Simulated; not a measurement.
# States layer by layer in Ag(311)

The density of states of Ag(311), projected onto the atoms of each layer (PBE, 22 × 12 k-points in the plane). Symbols along the top name the layers, the dashed line is the Fermi level. The brightest or darkest 1 % of values share one colour.

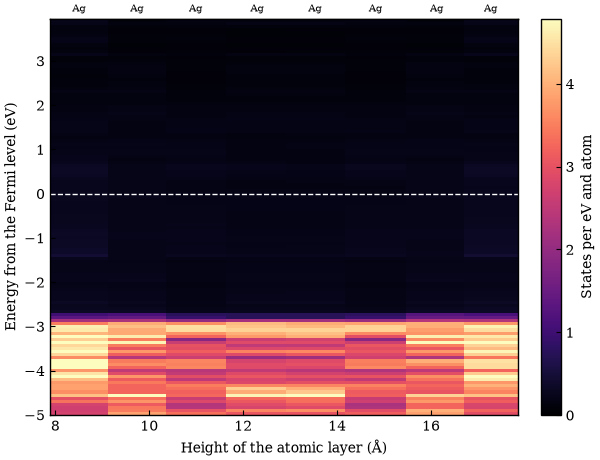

Within 1 eV of the Fermi level the lowest layer holds 0.27 states per eV and atom, the topmost 0.26 and the middle one 0.19.

Values given without a source come from calculations.

The run (SCF and DOS, PBE, Ag, 8 atoms, k-mesh 22×12×1, cutoff 420 eV) took 1.7 min on 4 threads of Intel Xeon Platinum 8488C (Sapphire Rapids), shared host.
